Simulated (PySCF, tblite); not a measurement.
# C₆H₄Br₂: changes of charge, electronic excitations, part 3 of 3

tblite 0.8.0 and PySCF 2.14.0. Atoms count from 0. Earlier steps stand in the parts before.

## 14. Changes of charge: wB97X-D3(BJ)/ma-def2-TZVP

This step combines the energies above: geometries from PBE0-D3(BJ)/def2-SVP, zero-point and thermal terms from PBE0-D3(BJ)/def2-SVP.

Job settings and geometry (Å):

```
{"job": {"kind": "rx", "dirs": [1], "geom": {"xc": "PBE0", "basis": "def2-SVP", "d3": "d3bj", "grid": 1}, "hess": 1, "level": {"xc": "wB97X", "basis": "ma-def2-TZVP", "d3": "d3bj"}}, "charge": 0, "multiplicity": 1}
Br     3.270790     0.008482    -0.024127
C      1.386055     0.003501    -0.012760
C      0.693373     1.213376     0.004541
C     -0.699256     1.209684     0.013002
C     -1.385673    -0.003837     0.004106
Br    -3.270412    -0.008798     0.015732
C     -0.693005    -1.213708    -0.013214
C      0.699621    -1.210020    -0.021672
H      1.239301     2.158148     0.011306
H     -1.250053     2.151551     0.026406
H     -1.238928    -2.158473    -0.019974
H      1.250422    -2.151885    -0.035071
```

Output (the driver's rows laid out field by field):

```text
ionisation and electron attachment, wB97X-D3(BJ)/ma-def2-TZVP // PBE0-D3(BJ)/def2-SVP

row 1
  change                  oxidation
  charge                  1
  multiplicity            2
  vertical_ev             8.9772
  vertical_s2             0.77
  formula                 C6H4Br2
  smiles                  Br[C]1C=CC(=[Br+])C=C1
  kept                    yes
  pieces                  1
  point_group             D2h
  adiabatic_electronic_ev 8.8006
  adiabatic_ev            8.7926
  free_energy_ev          8.7731
  s2                      0.772
  bonds_moved             4 5 1.885 1.83; 0 1 1.885 1.83; 1 7 1.394 1.421; 4 6 1.394 1.421
  spin_on                 1 C 0.274; 4 C 0.274; 5 Br 0.181; 0 Br 0.181
  charge_moved            5 Br 0.264; 0 Br 0.264
  vertical_back_ev        8.627
  relaxation_parent_ev    0.1735
  relaxation_ion_ev       0.1766
  reorganisation_ev       0.3501
```

Run time: 45 min. Hardware: 1 thread of Arm Neoverse V1, shared host; peak memory 1.7 GiB.

Energy taken up on oxidation, or given off on reduction (eV; adiabatic with zero-point energy):

| change | product | vertical | adiabatic | free energy | reorganisation | ⟨S²⟩ |
| --- | --- | --- | --- | --- | --- | --- |
| oxidation (multiplicity 2) | Br[C]1C=CC(=[Br+])C=C1 | 8.98 | 8.79 | 8.77 | 0.35 | 0.77 |

On oxidation to multiplicity 2 charge changes most on Br5 (+0.26 e), Br0 (+0.26 e); the spin sits on C1 (0.27), C4 (0.27), Br5 (0.18); the bond C4–Br5 goes from 1.885 to 1.830 Å.

## 15. Electronic excitations: TDDFT B3LYP/def2-SVPD

The job, as its differences from that of step 14:

```diff
@@ -1,2 +1,2 @@
-{"job": {"kind": "rx", "dirs": [1], "geom": {"xc": "PBE0", "basis": "def2-SVP", "d3": "d3bj", "grid": 1}, "hess": 1, "level": {"xc": "wB97X", "basis": "ma-def2-TZVP", "d3": "d3bj"}}, "charge": 0, "multiplicity": 1}
+{"job": {"kind": "uv", "xc": "B3LYP", "basis": "def2-SVPD", "nstates": 6, "ntriplets": 0}, "charge": 0, "multiplicity": 1}
 Br     3.270790     0.008482    -0.024127
```

Level: TDDFT B3LYP/def2-SVPD, vertical, gas phase, core orbitals frozen in the response.

The program printed:

```text
coarse grid: 55632 points
cycle   1  E = -5378.6101294282  dE = -9.217e-01  |g| = 3.510e-01  |ddm| = 1.049e+01
cycle   2  E = -5378.6017341353  dE =  8.395e-03  |g| = 3.865e-01  |ddm| = 5.705e+00
cycle   3  E = -5378.6356305967  dE = -3.390e-02  |g| = 6.736e-02  |ddm| = 1.295e+00
cycle   4  E = -5378.6367484753  dE = -1.118e-03  |g| = 1.545e-02  |ddm| = 2.768e-01
cycle   5  E = -5378.6367859675  dE = -3.749e-05  |g| = 9.171e-03  |ddm| = 8.459e-02
cycle   6  E = -5378.6368095480  dE = -2.358e-05  |g| = 1.878e-03  |ddm| = 2.272e-02
cycle   7  E = -5378.6368104008  dE = -8.528e-07  |g| = 1.739e-04  |ddm| = 4.821e-03
final grid: 114888 points
cycle   8  E = -5378.6367812591  dE = -1.273e-07  |g| = 1.665e-04  |ddm| = 2.099e-02
cycle   9  E = -5378.6367812586  dE =  4.802e-10  |g| = 1.722e-04  |ddm| = 1.169e-03
cycle  10  E = -5378.6367812626  dE = -3.991e-09  |g| = 2.396e-05  |ddm| = 3.732e-04
cycle  11  E = -5378.6367812628  dE = -1.755e-10  |g| = 7.232e-06  |ddm| = 8.417e-05
converged SCF energy = -5378.6367812628

Static polarisability (au): isotropic 116.342, principal 69.756 104.280 174.991

Singlet excitations
state   eV       nm        f      main configurations
  1   4.8002    258.3   0.00582   H->L 0.83, H-1->L+1 0.16
  2   5.1882    239.0   0.00000   H->L+2 0.98
  3   5.2390    236.7   0.32848   H->L+1 0.92
  4   5.5370    223.9   0.00155   H->L+3 0.94
  5   6.0375    205.4   0.00000   H-2->L+1 0.99
  6   6.1138    202.8   0.00000   H-2->L 1.00
```

It took 40 s on 1 thread of Arm Neoverse V1, shared host; peak memory 1.3 GiB.

Frontier orbitals and where they lie:

| orbital | eV | atoms |
| --- | --- | --- |
| HOMO−3 | -8.33 | Br5 38 %, Br0 38 %, C4 6 % |
| HOMO−2 | -8.20 | Br5 42 %, Br0 42 % |
| HOMO−1 | -7.86 | C2 20 %, C3 20 %, C6 20 % |
| HOMO | -6.83 | Br0 23 %, Br5 23 %, C1 15 % |
| LUMO | -1.22 | C2 18 %, C6 18 %, C3 18 % |
| LUMO+1 | -1.21 | C1 22 %, C4 22 %, C7 10 % |
| LUMO+2 | -0.67 | Br5 28 %, Br0 28 %, C4 10 % |

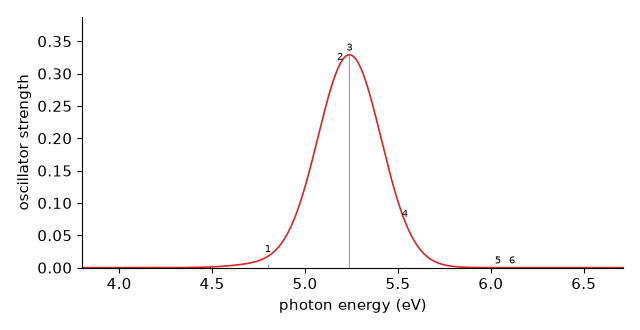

Absorption spectrum from the 6 singlet states computed; above the last one it falls off for lack of states. Lines are broadened to a width of 0.40 eV (Gaussian).

Further results of this job:

| property | computed |
| --- | --- |
| dipole moment (D) | 0.00 |
| polarisability (Å³) | 17.24 |
| HOMO–LUMO gap (eV) | 5.62 |
| −ε(HOMO) (eV) | 6.83 |

## 16. Spectra of the species

The job, as its differences from that of step 15:

```diff
@@ -1,2 +1,2 @@
-{"job": {"kind": "uv", "xc": "B3LYP", "basis": "def2-SVPD", "nstates": 6, "ntriplets": 0}, "charge": 0, "multiplicity": 1}
+{"job": {"kind": "rx", "dirs": [1], "geom": {"xc": "PBE0", "basis": "def2-SVP", "d3": "d3bj", "grid": 1}, "hess": 1, "level": {"xc": "wB97X", "basis": "ma-def2-TZVP", "d3": "d3bj"}, "spectra": true}, "charge": 0, "multiplicity": 1}
 Br     3.270790     0.008482    -0.024127
```

The program printed:

```text
uv Brc1ccc(Br)cc1 +0: TDDFT B3LYP/def2-SVPD, vertical, gas phase, core orbitals frozen in the response
```

Wall time 40 s (1 thread of Arm Neoverse V1, shared host); peak memory 1.3 GiB.

This step only lists the spectra that were run on the species above.

## 17. Single point (C6H4Br2): M06-2X/def2-SVP

Geometry: PBE0-D3(BJ)/def2-SVP.

The job, as its differences from that of step 16:

```diff
@@ -1,2 +1,2 @@
-{"job": {"kind": "rx", "dirs": [1], "geom": {"xc": "PBE0", "basis": "def2-SVP", "d3": "d3bj", "grid": 1}, "hess": 1, "level": {"xc": "wB97X", "basis": "ma-def2-TZVP", "d3": "d3bj"}, "spectra": true}, "charge": 0, "multiplicity": 1}
+{"job": {"kind": "sp", "xc": "M06-2X", "basis": "def2-SVP", "grid": 0}, "charge": 0, "multiplicity": 1}
 Br     3.270790     0.008482    -0.024127
```

The program printed:

```text
final grid: 13896 points
cycle   1  E = -5378.2767707183  dE = -5.427e-01  |g| = 3.340e-01  |ddm| = 4.473e+00
cycle   2  E = -5378.2917215367  dE = -1.495e-02  |g| = 2.999e-01  |ddm| = 8.829e-01
cycle   3  E = -5378.3132481139  dE = -2.153e-02  |g| = 5.556e-02  |ddm| = 3.739e-01
cycle   4  E = -5378.3140938619  dE = -8.457e-04  |g| = 1.689e-02  |ddm| = 8.978e-02
cycle   5  E = -5378.3141626623  dE = -6.880e-05  |g| = 2.990e-03  |ddm| = 2.555e-02
cycle   6  E = -5378.3141654040  dE = -2.742e-06  |g| = 1.287e-03  |ddm| = 6.133e-03
cycle   7  E = -5378.3141658263  dE = -4.223e-07  |g| = 2.179e-04  |ddm| = 1.942e-03
cycle   8  E = -5378.3141658414  dE = -1.504e-08  |g| = 4.097e-05  |ddm| = 4.503e-04
cycle   9  E = -5378.3141658424  dE = -1.003e-09  |g| = 1.273e-05  |ddm| = 1.252e-04
converged SCF energy = -5378.3141658424
```

It took 5.2 s on 1 thread of Arm Neoverse V1, shared host.

A normal end doesn't make this result sound: grid level 0 is too coarse.

## 18. Single point (C6H4Br2+ (doublet)): M06-2X/def2-SVP

Geometry: PBE0-D3(BJ)/def2-SVP, that of another charge or spin state.

The job, as its differences from that of step 17:

```diff
@@ -1,2 +1,2 @@
-{"job": {"kind": "sp", "xc": "M06-2X", "basis": "def2-SVP", "grid": 0}, "charge": 0, "multiplicity": 1}
+{"job": {"kind": "sp", "xc": "M06-2X", "basis": "def2-SVP", "grid": 0}, "charge": 1, "multiplicity": 2}
 Br     3.270790     0.008482    -0.024127
```

The program printed:

```text
final grid: 13896 points
cycle   1  E = -5377.9701083507  dE = -4.378e-03  |g| = 1.648e-01  |ddm| = 6.047e-01
cycle   2  E = -5377.9593047368  dE =  1.080e-02  |g| = 2.139e-01  |ddm| = 4.471e-01
cycle   3  E = -5377.9853649711  dE = -2.606e-02  |g| = 2.322e-02  |ddm| = 2.687e-01
cycle   4  E = -5377.9855266254  dE = -1.617e-04  |g| = 3.442e-03  |ddm| = 2.349e-02
cycle   5  E = -5377.9855531853  dE = -2.656e-05  |g| = 1.989e-03  |ddm| = 1.010e-02
cycle   6  E = -5377.9855595537  dE = -6.368e-06  |g| = 1.039e-03  |ddm| = 5.044e-03
cycle   7  E = -5377.9855611644  dE = -1.611e-06  |g| = 3.172e-04  |ddm| = 3.010e-03
cycle   8  E = -5377.9855614482  dE = -2.838e-07  |g| = 9.726e-05  |ddm| = 1.503e-03
cycle   9  E = -5377.9855614635  dE = -1.529e-08  |g| = 2.257e-05  |ddm| = 3.565e-04
cycle  10  E = -5377.9855614644  dE = -9.322e-10  |g| = 1.371e-05  |ddm| = 8.755e-05
converged SCF energy = -5377.9855614644
```

Wall time 9.4 s (1 thread of Arm Neoverse V1, shared host).

The run ended normally, but its values are not to be used for the molecule: grid level 0 is too coarse.

## 19. Single point (C6H4Br2): M06-2X/def2-SVP

Geometry: PBE0-D3(BJ)/def2-SVP, that of another charge or spin state.

Job settings and geometry (Å):

```
{"job": {"kind": "sp", "xc": "M06-2X", "basis": "def2-SVP", "grid": 0}, "charge": 0, "multiplicity": 1}
Br     3.180571     0.007089    -0.467969
C      1.369701     0.002982    -0.205797
C      0.679052     1.239133    -0.092233
C     -0.680132     1.235984     0.103081
C     -1.368957    -0.003460     0.188706
Br    -3.179835    -0.007728     0.450780
C     -0.678345    -1.239672     0.075183
C      0.680900    -1.236506    -0.120142
H      1.230863     2.178803    -0.160850
H     -1.233337     2.173057     0.192802
H     -1.230151    -2.179353     0.143827
H      1.234106    -2.173588    -0.209848
```

The program printed:

```text
final grid: 13896 points
cycle   1  E = -5378.2707273281  dE = -4.991e-01  |g| = 3.351e-01  |ddm| = 4.456e+00
cycle   2  E = -5378.2855004985  dE = -1.477e-02  |g| = 3.007e-01  |ddm| = 8.327e-01
cycle   3  E = -5378.3071130773  dE = -2.161e-02  |g| = 5.475e-02  |ddm| = 3.581e-01
cycle   4  E = -5378.3079371293  dE = -8.241e-04  |g| = 1.682e-02  |ddm| = 8.815e-02
cycle   5  E = -5378.3080050289  dE = -6.790e-05  |g| = 2.900e-03  |ddm| = 2.570e-02
cycle   6  E = -5378.3080075836  dE = -2.555e-06  |g| = 1.289e-03  |ddm| = 6.065e-03
cycle   7  E = -5378.3080080025  dE = -4.188e-07  |g| = 2.020e-04  |ddm| = 1.957e-03
cycle   8  E = -5378.3080080155  dE = -1.298e-08  |g| = 4.176e-05  |ddm| = 4.333e-04
cycle   9  E = -5378.3080080164  dE = -9.904e-10  |g| = 1.237e-05  |ddm| = 1.196e-04
converged SCF energy = -5378.3080080164
```

It took 5.2 s on 1 thread of Arm Neoverse V1, shared host.

A normal end doesn't make this result sound: grid level 0 is too coarse.

## 20. Single point (C₆H₄Br₂+ (doublet), Br[C]1C=CC(=[Br+])C=C1): M06-2X/def2-SVP

Geometry: PBE0-D3(BJ)/def2-SVP.

The job, as its differences from that of step 19:

```diff
@@ -1,2 +1,2 @@
-{"job": {"kind": "sp", "xc": "M06-2X", "basis": "def2-SVP", "grid": 0}, "charge": 0, "multiplicity": 1}
+{"job": {"kind": "sp", "xc": "M06-2X", "basis": "def2-SVP", "grid": 0}, "charge": 1, "multiplicity": 2}
 Br     3.180571     0.007089    -0.467969
```

The program printed:

```text
final grid: 13896 points
cycle   1  E = -5377.9735886425  dE = -3.487e-03  |g| = 1.755e-01  |ddm| = 6.177e-01
cycle   2  E = -5377.9624838469  dE =  1.110e-02  |g| = 2.244e-01  |ddm| = 4.744e-01
cycle   3  E = -5377.9909407606  dE = -2.846e-02  |g| = 2.126e-02  |ddm| = 2.795e-01
cycle   4  E = -5377.9910688266  dE = -1.281e-04  |g| = 3.296e-03  |ddm| = 2.048e-02
cycle   5  E = -5377.9910932148  dE = -2.439e-05  |g| = 1.716e-03  |ddm| = 9.297e-03
cycle   6  E = -5377.9910983654  dE = -5.151e-06  |g| = 8.494e-04  |ddm| = 4.608e-03
cycle   7  E = -5377.9910993465  dE = -9.811e-07  |g| = 2.840e-04  |ddm| = 2.300e-03
cycle   8  E = -5377.9910995136  dE = -1.672e-07  |g| = 8.403e-05  |ddm| = 1.054e-03
cycle   9  E = -5377.9910995243  dE = -1.065e-08  |g| = 1.943e-05  |ddm| = 2.876e-04
cycle  10  E = -5377.9910995250  dE = -7.485e-10  |g| = 9.603e-06  |ddm| = 6.947e-05
converged SCF energy = -5377.9910995250
```

Run time: 9.4 s. Hardware: 1 thread of Arm Neoverse V1, shared host.

It converged, yet the result is unsound: grid level 0 is too coarse.

## 21. Changes of charge: M06-2X/def2-SVP

This step combines the energies above: geometries from PBE0-D3(BJ)/def2-SVP, zero-point and thermal terms from PBE0-D3(BJ)/def2-SVP.

Job settings and geometry (Å):

```
{"job": {"kind": "rx", "dirs": [1], "geom": {"xc": "PBE0", "basis": "def2-SVP", "d3": "d3bj", "grid": 1}, "hess": 1, "level": {"xc": "M06-2X", "basis": "def2-SVP", "grid": 0}}, "charge": 0, "multiplicity": 1}
Br     3.270790     0.008482    -0.024127
C      1.386055     0.003501    -0.012760
C      0.693373     1.213376     0.004541
C     -0.699256     1.209684     0.013002
C     -1.385673    -0.003837     0.004106
Br    -3.270412    -0.008798     0.015732
C     -0.693005    -1.213708    -0.013214
C      0.699621    -1.210020    -0.021672
H      1.239301     2.158148     0.011306
H     -1.250053     2.151551     0.026406
H     -1.238928    -2.158473    -0.019974
H      1.250422    -2.151885    -0.035071
```

Output (the driver's rows laid out field by field):

```text
ionisation and electron attachment, M06-2X/def2-SVP // PBE0-D3(BJ)/def2-SVP

row 1
  change                  oxidation
  charge                  1
  multiplicity            2
  vertical_ev             8.9418
  vertical_s2             0.762
  formula                 C6H4Br2
  smiles                  Br[C]1C=CC(=[Br+])C=C1
  kept                    yes
  pieces                  1
  point_group             D2h
  adiabatic_electronic_ev 8.7911
  adiabatic_ev            8.7831
  free_energy_ev          8.7636
  s2                      0.763
  bonds_moved             4 5 1.885 1.83; 0 1 1.885 1.83; 1 7 1.394 1.421; 4 6 1.394 1.421
  spin_on                 1 C 0.237; 4 C 0.237; 5 Br 0.21; 0 Br 0.21
  charge_moved            5 Br 0.282; 0 Br 0.282
  vertical_back_ev        8.6235
  relaxation_parent_ev    0.1676
  relaxation_ion_ev       0.1507
  reorganisation_ev       0.3183
```

It took 29 s on 1 thread of Arm Neoverse V1, shared host.

Diagnosis: the input is at fault (the grid is far too coarse), so its values are no properties of the molecule.

## 22. Results

What follows sums up all 3 parts.

```
                                     quantity                                value
    strongest single infrared mode (GFN2-xTB)                 1431 cm⁻¹, 80 km/mol
                 zero-point energy (GFN2-xTB)                        48.7 kcal/mol
                                  point group                                  D2h
         rotational constants (main isotopes)                 5.67, 0.29, 0.27 GHz
ionisation energy (wB97X-D3(BJ)/ma-def2-TZVP)  vertical 8.98 eV, adiabatic 8.79 eV
             lowest singlet (B3LYP/def2-SVPD)          4.80 eV (258 nm), f = 0.006
     brightest single state of those computed          state 3, 5.24 eV, f = 0.328
                                         runs   0 failed, 5 ended on unsound input
```

In words: All 30 modes are real, so the xTB geometry is a minimum. The strongest single mode, at 1431 cm⁻¹, has its largest shares on C7, C6, C3 and C2 (the list is cut at 4 atoms). GFN2-xTB is a fitted tight-binding method: band positions and strengths are rough. Its intensities can rank the bands wrongly. The optimisation took 3 steps and gained 0.029 eV; among the close pairs (by a distance rule), Br0–C1 changed most, from 1.903 to 1.885 Å (PBE0/def2-SVP). Steps that list no spin-orbit terms leave them out, which matters at and beside the heavy atoms. At wB97X-D3(BJ)/ma-def2-TZVP, relaxation with the zero-point term after oxidation moves the energy taken up from 8.98 eV (vertical) to 8.79 eV (adiabatic, with zero-point energy). The first singlet state (HOMO→LUMO 0.83, HOMO−1→LUMO+1 0.16) lies at 4.80 eV and is weak; of the 6 states computed, the strongest absorption comes from state 3 at 5.24 eV.
